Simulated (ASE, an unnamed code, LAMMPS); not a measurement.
## Bare Al-Cu alloy nanowire along [110] (46 atoms): support functions against a reference

Wanted: errors and times of a linear-scaling basis for bare Al-Cu alloy nanowire along [110] (46 atoms). A setting counts as converged where the r.m.s. difference of forces stays under 1 % of the r.m.s. force.

Main program and level: unnamed code; Kohn-Sham DFT, PBE, PAW (set soft_2), plane waves.

**1. The structure**

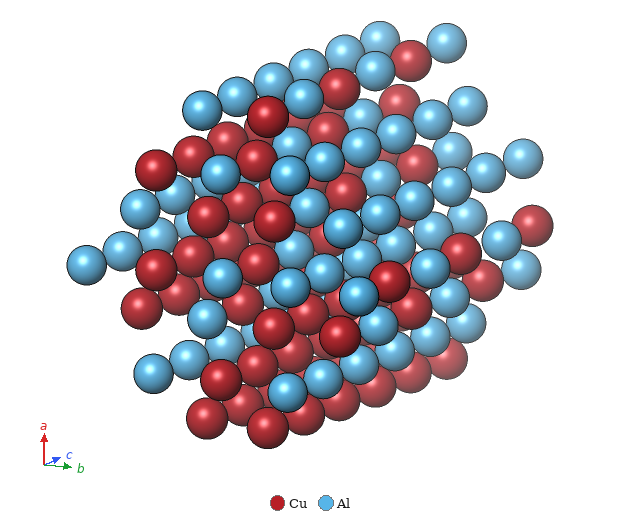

Start, viewed at a slant to the c axis; copper red, aluminium blue. 1×1×3 cells are drawn.

The cell holds 46 atoms: 23 Cu and 23 Al. Cell: a = 21.150 Å, b = 20.455 Å, c = 5.357 Å, α = 90.0°, β = 90.0°, γ = 90.0°. It derives from Al (fcc) and Cu. Hexagon section of size parameter 6.53 Å cut from fcc Al (a = 4.05 Å) along [110], 2 periods, 9 Å of vacuum, 23 atoms Cu at random; minimised with a classical potential (one cell length free). Vacuum lies along a and b. The structure repeats along c.

Before any run, some limits are plain. The cell is under 6 Å thick along one periodic direction, so every atom has periodic images of itself close by, which move with it and show among its neighbours and in g(r). The host structure and its lattice constant were typed by rule, without a check against the phase diagram. Beside vacuum, support functions can miss their usual error bounds without a warning.

**2. Making the structure**

A minimisation with a classical potential prepares the built cell.

This step: classical potential: EAM (Cai and Ye, Phys. Rev. B 54, 8398 (1996)) (LAMMPS stable Jul 2025 - Update 4).

in.lammps

```
units metal
atom_style atomic
boundary p p p
atom_modify map array
read_data structure.data
pair_style eam/alloy
pair_coeff * * AlCu.eam.alloy Al Cu
thermo_style custom step temp pe press lx ly lz fmax
thermo 200
min_style cg
minimize 0 1e-4 3000 30000
fix box all box/relax z 0.0 vmax 0.001
minimize 0 1e-4 3000 30000
unfix box
minimize 0 1e-4 2000 20000
write_data relaxed.data nocoeff
```

Run with:

```
$ lmp -in in.lammps -log log.lammps -screen none -nocite
```

Numbers of over 12 decimals in the logs are rounded to 6 here.

The program printed:

```text
LAMMPS (22 Jul 2025 - Update 4)
  46 atoms
   Step          Temp          PotEng         Press            Lx             Ly             Lz            Fmax     
         0   0             -145.33918     -35269.618      21.15          20.45513       5.7275649      0.92814729   
        76   0             -152.4643      -3454.3906      21.15          20.45513       5.7275649      2.0689771e-05
76 steps with 46 atoms
Minimization stats:
  Stopping criterion = force tolerance
  Energy initial, next-to-last, final = 
     -145.339184653497  -152.464298304787  -152.464298305847
  Force two-norm initial, final = 3.797884 8.4233311e-05
[... 13 lines left out ...]
  Iterations, force evaluations = 132 178
   Step          Temp          PotEng         Press            Lx             Ly             Lz            Fmax     
       208   0             -153.17404      239.00875      21.15          20.45513       5.356602       0.049386885  
       245   0             -153.2276      -647.84101      21.15          20.45513       5.356602       1.9363812e-05
37 steps with 46 atoms
Minimization stats:
  Stopping criterion = force tolerance
  Energy initial, next-to-last, final = 
     -153.174039598122  -153.227597568715  -153.227597570355
  Force two-norm initial, final = 0.15028715 8.6720179e-05
  Force max component initial, final = 0.049386885 1.9363812e-05
  Iterations, force evaluations = 37 73
```

**3. Plane-wave single point**

The first run fixes the reference, at a cutoff of 420 eV.

input.yaml

```yaml
crystal:
  lattice:
    - [21.15, 0.0, 0.0]
    - [0.0, 20.45513, 0.0]
    - [0.0, 0.0, 5.3566]
  atoms:
    - { symbol: Cu, position: [0.24268, 0.43663, 0.28369] }
    - { symbol: Cu, position: [0.24145, 0.43695, 0.78453] }
    - { symbol: Cu, position: [0.23783, 0.55489, 0.28424] }
    - { symbol: Cu, position: [0.23715, 0.55564, 0.78524] }
    - { symbol: Cu, position: [0.41739, 0.3091, 0.28431] }
    - { symbol: Cu, position: [0.41782, 0.31202, 0.78394] }
    - { symbol: Al, position: [0.32391, 0.36703, 0.03194] }
    - { symbol: Al, position: [0.41183, 0.43643, 0.28656] }
    - { symbol: Al, position: [0.32344, 0.36665, 0.53626] }
    - { symbol: Cu, position: [0.41285, 0.43696, 0.7818] }
    - { symbol: Cu, position: [0.32613, 0.49933, 0.03012] }
    - { symbol: Cu, position: [0.40802, 0.56607, 0.28655] }
    - { symbol: Cu, position: [0.32553, 0.49934, 0.53846] }
    - { symbol: Cu, position: [0.40877, 0.56409, 0.78198] }
    - { symbol: Al, position: [0.317, 0.62809, 0.03589] }
    - { symbol: Cu, position: [0.40699, 0.69544, 0.28671] }
    - { symbol: Al, position: [0.31649, 0.62837, 0.53404] }
    - { symbol: Al, position: [0.40248, 0.70095, 0.78492] }
    - { symbol: Al, position: [0.49622, 0.23648, 0.03345] }
    - { symbol: Al, position: [0.58606, 0.30586, 0.28555] }
    - { symbol: Al, position: [0.49604, 0.23688, 0.53503] }
    - { symbol: Al, position: [0.58707, 0.30445, 0.78292] }
    - { symbol: Cu, position: [0.50099, 0.37253, 0.03227] }
    - { symbol: Cu, position: [0.58569, 0.43781, 0.29035] }
    - { symbol: Cu, position: [0.5005, 0.37429, 0.53666] }
    - { symbol: Cu, position: [0.58608, 0.4356, 0.77955] }
    - { symbol: Al, position: [0.49946, 0.50151, 0.03541] }
    - { symbol: Cu, position: [0.59032, 0.56719, 0.28864] }
    - { symbol: Cu, position: [0.49958, 0.50163, 0.53521] }
    - { symbol: Al, position: [0.59004, 0.56687, 0.78219] }
    - { symbol: Al, position: [0.49644, 0.63398, 0.03485] }
    - { symbol: Al, position: [0.59133, 0.70147, 0.28502] }
    - { symbol: Al, position: [0.49646, 0.63042, 0.53375] }
    - { symbol: Al, position: [0.59188, 0.70465, 0.78435] }
    - { symbol: Al, position: [0.49415, 0.76734, 0.03538] }
    - { symbol: Cu, position: [0.49487, 0.75795, 0.5304] }
    - { symbol: Cu, position: [0.67063, 0.37184, 0.03502] }
    - { symbol: Al, position: [0.76607, 0.42708, 0.28454] }
    - { symbol: Cu, position: [0.67062, 0.37541, 0.53262] }
    - { symbol: Al, position: [0.76566, 0.42594, 0.78162] }
    - { symbol: Al, position: [0.67583, 0.4973, 0.03525] }
    - { symbol: Cu, position: [0.7673, 0.55431, 0.29076] }
    - { symbol: Cu, position: [0.67565, 0.49889, 0.53161] }
    - { symbol: Al, position: [0.77431, 0.55545, 0.78607] }
    - { symbol: Al, position: [0.68672, 0.63206, 0.03775] }
    - { symbol: Al, position: [0.68629, 0.63086, 0.53542] }
kpoints:
  mp_grid: { grid: [1, 1, 4] }
hamiltonian:
  xc: pbe
scf:
  occupations: { method: fermi_dirac, width: 0.1 }
output:
  forces: true
  populations: intrinsic
  dos:
    method: { smearing: { sigma: 0.08 } }
    de: 0.1
    projected: { site_lists: { Al: [Al], Cu: [Cu] } }
  eigenvalues: true
  write_density: true
  write_potential: true
  volumetric_format: npy
```

Run with:

```
$ dft run input.yaml --threads 8 --pin off --max-ram 15872MiB --backend cpu --events-out ev --progress --plain --runs-dir out
```

The program printed:

```text
Engine: dft, x86_64-unknown-linux-gnu
Pseudopotentials: kind: paw
Pseudopotential: Cu, paw, valence charge 19, recommended cutoff 420 eV (normal), Cu.paw
Pseudopotential: Al, paw, valence charge 3, recommended cutoff 420 eV (normal), Al.paw
[... 5 lines on functional and potentials left out ...]
Crystal: 46 atoms, lattice volume = 2317.404 Å³
Basis set: ecut = 420 eV, 45195 PW (Γ), exchange–correlation on 288×288×72 points (8 copies of the dense FFT grid, shifted against one another)
Bands: 304, of which v1, the nominal top of the filled ones, is band 253 counted from 1 (252 counted from 0)
Symmetry: 1 space group operations
Space group: P1 (ITA 1), of the structure as read, at distance tolerance 1.3e-4 Å
k-points: 3 of 4 (time reversal used)
[... 5 lines on functional and potentials left out ...]
Initial density: superposition of atomic densities (neutral atoms: chi_scale 0, normalization atom), corrected by the library's trained network
Initial wavefunctions: pseudopotential atomic-orbital guess
Functional: x = pbe(κ = 0.804, μ = 0.219515), c = pbe(β = 0.066725)
SCF iter   1: F=—  HF=-164732.789263 eV  |F-HF|=—  |Δ(HF+E_count)|=         —  Δρ=3.09e-3  dr2=1.62e0  ethr=1.77e-3  ⟨swp⟩=9.7  Hψ=4162  notcnv=0  defer=49
preconditioner: auto → LDOS  [metal: Δε(μ)=0.061 eV  Ē_g=6.132 eV  σ=0.100 eV  W_gap=0.15  n_scr=360 (ndim 8)  ℏωp=13.8 eV  f_vac=0.643  D(μ)=17.20/eV (n_scr^D=44)  β→1.0]
SCF iter   2: F=—  HF=-164732.753518 eV  |F-HF|=—  |Δ(HF+E_count)|=   3.57e-2  Δρ=3.33e-3  dr2=3.58e-1  ethr=3.20e-4  ⟨swp⟩=2.0  Hψ=1563  notcnv=0  defer=52
SCF iter   3: F=—  HF=-164732.738905 eV  |F-HF|=—  |Δ(HF+E_count)|=   1.46e-2  Δρ=2.95e-3  dr2=1.23e-1  ethr=7.08e-5  ⟨swp⟩=2.0  Hψ=1429  notcnv=0  defer=52
SCF iter   4: F=—  HF=-164732.714802 eV  |F-HF|=—  |Δ(HF+E_count)|=   2.41e-2  Δρ=3.00e-4  dr2=3.57e-3  ethr=2.43e-5  ⟨swp⟩=2.0  Hψ=1298  notcnv=0  defer=52
SCF iter   5: F=—  HF=-164732.715085 eV  |F-HF|=—  |Δ(HF+E_count)|=   2.83e-4  Δρ=2.78e-4  dr2=1.30e-3  ethr=7.06e-7  ⟨swp⟩=3.0  Hψ=1767  notcnv=0  defer=52
SCF iter   6: F=—  HF=-164732.715127 eV  |F-HF|=—  |Δ(HF+E_count)|=   4.21e-5  Δρ=8.62e-5  dr2=2.18e-4  ethr=2.57e-7  ⟨swp⟩=2.0  Hψ=1624  notcnv=0  defer=52
SCF iter   7: F=—  HF=-164732.715207 eV  |F-HF|=—  |Δ(HF+E_count)|=   7.97e-5  Δρ=4.43e-5  dr2=5.47e-5  ethr=4.32e-8  ⟨swp⟩=2.0  Hψ=1273  notcnv=0  defer=52
SCF iter   8: F=—  HF=-164732.716084 eV  |F-HF|=—  |Δ(HF+E_count)|=   8.77e-4  Δρ=3.05e-5  dr2=1.75e-5  ethr=1.08e-8  ⟨swp⟩=2.0  Hψ=1390  notcnv=0  defer=52
SCF iter   9: F=—  HF=-164732.716084 eV  |F-HF|=—  |Δ(HF+E_count)|=   3.71e-8  Δρ=5.70e-6  dr2=1.10e-6  ethr=3.47e-9  ⟨swp⟩=2.0  Hψ=1282  notcnv=0  defer=52
SCF iter  10: F=—  HF=-164732.716088 eV  |F-HF|=—  |Δ(HF+E_count)|=   3.43e-6  Δρ=5.78e-6  dr2=6.24e-7  ethr=2.18e-10  ⟨swp⟩=3.7  Hψ=2138  notcnv=0  defer=52
SCF iter  11: F=—  HF=-164732.716088 eV  |F-HF|=—  |Δ(HF+E_count)|=   8.85e-7  Δρ=2.77e-6  dr2=1.78e-7  ethr=1.23e-10  ⟨swp⟩=2.0  Hψ=1291  notcnv=0  defer=52
SCF iter  12: F=-164732.716089 eV  HF=-164732.716089 eV  |F-HF|=1.08e-7  |Δ(HF+E_count)|=   1.28e-7  Δρ=7.00e-7  dr2=1.55e-8  ethr=1.98e-11  ⟨swp⟩=29.0  Hψ=7473  notcnv=0
SCF 1 converged in 12 iterations: F = -164732.716089 eV  dr2 = 1.55e-8
  greatest PAW one-centre occupation: 1.000 electrons in one spin orbital (limit 2), on the Cu atom at site 3 (counted from 0), in its partial waves of l = 0
WARN: The output density's exchange-correlation potential varies sharply where the density is thin. Do not read a vacuum level from v_tot or v_xc, or from such a field of the output density. On a cell that repeats whose density bears no net charge and no dipole along the vacuum's axis use v_es (v_loc + v_h of the components); [...]
SCF converged after 12 iterations
Free energy (F): -164732.716089 eV
Harris-Foulkes:  -164732.716089 eV  (|F-HF|=1.08e-7)
Internal energy: -164732.146493 eV  (E = F + TS)
E sigma→0 (E₀):  -164732.431291 eV
Entropy (-TS):   -0.569596 eV (-12.383 meV/atom)
Fermi energy:    0.169428 eV
--- Per-component energies (eV) ---
  E_band       = -15849.180587
  E_kinetic    = 7387.333769
  E_local      = -634058.498569  (includes V_loc(G=0)·N_el)
  E_nonlocal   = 9212.141885
  E_hartree    = 307697.540378
  E_xc         = -2944.882198
  E_vxc        = -3284.424568  (∫ρ·V_xc dr)
  E_paw        = -49007.420437  (= ΣΔE_a)
  E_vpaw       = -10500.836619  (= ΣTr[D̂ρ^β])
  E_aug_tail   = 0.006248  (compensation charges beyond the density's cutoff)
  E_ewald      = 196981.632432
  E_smearing   = -0.569596  (= −TS)
  E_closure    = -0.000000  (closes the sum)
  Σ components = -164732.716089   (vs F -164732.716089, Δ=0.00e0)
--- Forces (eV/Å), atoms counted from 1 ---
  atom   1  Cu     0.47320351    -0.33003522    -0.01406867
  atom   2  Cu     0.51925861    -0.34350302     0.01351373
  atom   3  Cu     0.50305486     0.38910463     0.00545487
  atom   4  Cu     0.52834323     0.35728603    -0.00502120
  atom   5  Cu    -0.24915081     0.06880507    -0.00033974
  atom   6  Cu    -0.29302571    -0.23867338     0.00218019
  atom   7  Al    -0.22877896    -0.19717537    -0.09177828
  atom   8  Al     0.21208639     0.30593534     0.28556112
  atom   9  Al    -0.21546461    -0.16963807     0.07372269
  atom  10  Cu    -0.03994772     0.13815861     0.08811074
  atom  11  Cu    -0.06484204    -0.10685822     0.12779865
  atom  12  Cu     0.23545009    -0.11903791    -0.05395564
  atom  13  Cu    -0.00426119    -0.09268732    -0.12430864
  atom  14  Cu     0.26848542     0.25338439     0.05000809
[...]
atom  45  Al     0.06318289     0.00740400     0.26222050
  atom  46  Al     0.16155115    -0.15069841    -0.29880111
  max |Σ_I F_I| component: 2.02e-5 eV/Å
--- Band table (eV) ---
  k-point 0: bands = ["-113.0918", "-112.9126", "-112.8668", "-112.8562", [... 288 levels ...], "3.9287", "3.9352", "4.0506", "4.1774", "4.2699", "4.3278", "4.4220", "4.4961", "4.5388", "4.6642", "4.6761", "4.7754"]
  k-point 1: bands = ["-113.0918", "-112.9126", "-112.8668", "-112.8562", [... 288 levels ...], "4.3632", "4.3888", "4.4779", "4.5075", "4.6100", "4.6519", "4.7195", "4.7563", "4.7931", "4.9217", "5.0159", "5.0756"]
  k-point 2: bands = ["-113.0918", "-112.9126", "-112.8668", "-112.8562", [... 288 levels ...], "4.2867", "4.3897", "4.4710", "4.5638", "4.5735", "4.7040", "4.9042", "4.9333", "5.0162", "5.0367", "5.1815", "5.2884"]
--- intrinsic populations: 46 sites ---
  site symbol       q [e]
     0     Cu     18.7490
     1     Cu     18.7409
     2     Cu     18.7507
[...]
45     Al      3.2239
  spilling = 0.000000 (of n_electrons = 506.000000)
```

The job ended after 26 s (8 threads of AMD EPYC 9R45, shared host; peak memory 6.9 GiB; 3.2 min of CPU time).

In the SCF lines HF is the Harris–Foulkes energy and dr2 the Hartree energy of the density residual, in eV; the loop may stop once dr2 is under the threshold and the program's other checks hold. Hψ counts applications of the Hamiltonian.

The program notes that the exchange-correlation potential is rough where the density is thin.

The run gave:

```yaml
free_energy: -164732.7161 eV
free_energy_per_atom: -3581.1460 eV/atom
scf_cycles: 12
r_m_s_force_component: 0.2257 eV/Å
longest_force: 0.6378 eV/Å
fermi_energy: 0.1694 eV
levels_partly_filled_by_over_2_per_cent: 19
```

Neighbours are counted within 3.18 Å (Al-Al), 3.18 Å (Al-Cu), 3.18 Å (Cu-Cu).

Length of the force by element and coordination:

| element | coordination | atoms | mean length of the force (eV/Å) | spread | least | most |
| --- | --- | --- | --- | --- | --- | --- |
| Al | all | 23 | 0.392 | 0.111 | 0.203 | 0.581 |
| Al | 7 | 6 | 0.369 | 0.0635 | 0.264 | 0.478 |
| Al | 9 | 11 | 0.354 | 0.119 | 0.203 | 0.581 |
| Al | 12 | 6 | 0.485 | 0.0738 | 0.346 | 0.576 |
| Cu | all | 23 | 0.327 | 0.180 | 0.0583 | 0.638 |
| Cu | 7 | 6 | 0.579 | 0.0788 | 0.41 | 0.638 |
| Cu | 9 | 5 | 0.246 | 0.138 | 0.0621 | 0.414 |
| Cu | 12 | 12 | 0.235 | 0.0923 | 0.0583 | 0.388 |

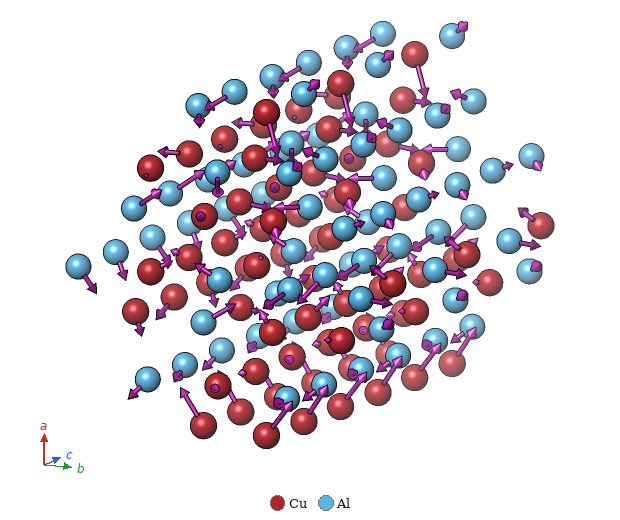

Forces as arrows; the longest in the cell is 0.638 eV/Å. 1×1×3 cells are drawn.

Density of states as counts of states in windows of 1 eV (from the Fermi level), total and the larger projections:

| from (eV) | to (eV) | total | Cu d | Al p | Al s | Cu s |
| --- | --- | --- | --- | --- | --- | --- |
| -18 | -11 | 0.0 | 0.0 | 0.0 | 0.0 | 0.0 |
| -11 | -10 | 0.7 | 0.0 | 0.1 | 0.3 | 0.2 |
| -10 | -9 | 4.0 | 0.0 | 1.1 | 1.6 | 1.2 |
| -9 | -8 | 5.6 | 0.1 | 1.9 | 2.3 | 1.2 |
| -8 | -7 | 6.9 | 0.3 | 2.9 | 2.5 | 1.2 |
| -7 | -6 | 9.1 | 0.9 | 3.7 | 2.7 | 1.7 |
| -6 | -5 | 14.9 | 3.8 | 5.2 | 3.4 | 2.3 |
| -5 | -4 | 32.6 | 21.6 | 5.1 | 2.5 | 3.0 |
| -4 | -3 | 88.9 | 78.3 | 6.6 | 1.8 | 1.5 |
| -3 | -2 | 103.8 | 93.5 | 6.5 | 2.0 | 1.2 |
| -2 | -1 | 36.3 | 22.5 | 8.8 | 2.3 | 2.0 |
| -1 | 0 | 19.8 | 3.6 | 10.1 | 2.4 | 2.3 |
| 0 | 1 | 14.9 | 1.6 | 7.5 | 2.4 | 1.9 |
| 1 | 2 | 16.9 | 1.1 | 8.1 | 2.9 | 2.4 |
| 2 | 3 | 21.3 | 0.9 | 9.2 | 3.0 | 3.9 |
| 3 | 4 | 24.1 | 0.6 | 9.9 | 2.8 | 3.3 |

The curve was stored every 0.100 eV, coarse against its broadening of 0.08 eV, so these counts are rough.

The stored curve holds about 322 of the 506 electrons; the rest, give or take the few that broadening carries across the Fermi level, lie in deeper levels below its range.

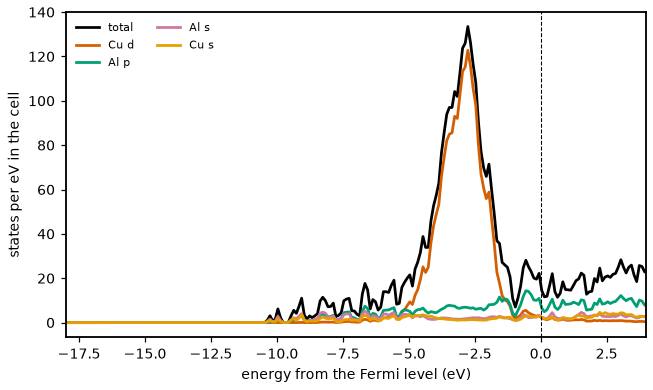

Total and projected density of states, with the broadening of the input.

The levels nearest the highest filled one (over half full), pooled over k-points and spins:

| level less the highest filled one (eV) | occupation |
| --- | --- |
| -0.13 | 1.73 |
| -0.107 | 1.66 |
| -0.038 | 1.43 |
| -0.0185 | 1.34 |
| -0.011 | 1.31 |
| 0 | 1.26 |
| 0.0682 | 0.926 |
| 0.123 | 0.664 |
| 0.149 | 0.556 |
| 0.233 | 0.286 |
| 0.295 | 0.164 |
| 0.374 | 0.078 |

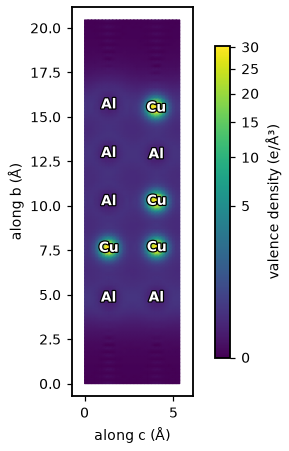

Valence density in the cb plane at fractional x = 0.494, with atoms of Al and Cu within 0.2 Å of it. It is the smooth field of the valence electrons, not physical close to the nuclei. The map starts off the cell's origin, so that atoms lie inside it. The colour scale is stretched toward low values.

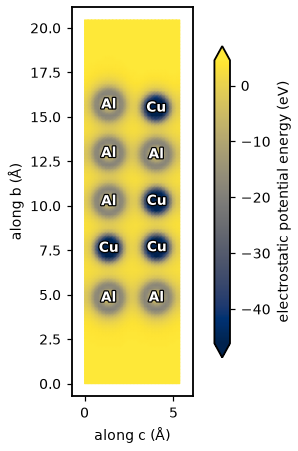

Electrostatic potential energy in the cb plane at fractional x = 0.494, with atoms of Al and Cu within 0.2 Å of it. With pseudopotentials it is smooth inside the atoms' cores, unlike the true potential. The map starts off the cell's origin, so that atoms lie inside it.

Forces differ by site in this geometry: Cu atoms with 7 neighbours bear 0.58 eV/Å on average, against 0.24 eV/Å for those with 12. Within 0.4 eV of the Fermi level the largest share is Al p (54 % of the projected weight).

(Part 1 of 2 ends here.)

[Logs are printed without paths, hosts, clocks, repeated set-up lines and the standing remarks that a program may print on its own settings, such as how far it seeks lower states.]

[Hosts, paths, dates, database ids (printed as entryN), source tags and the programs' standing remarks are cut or masked in the printed files.]
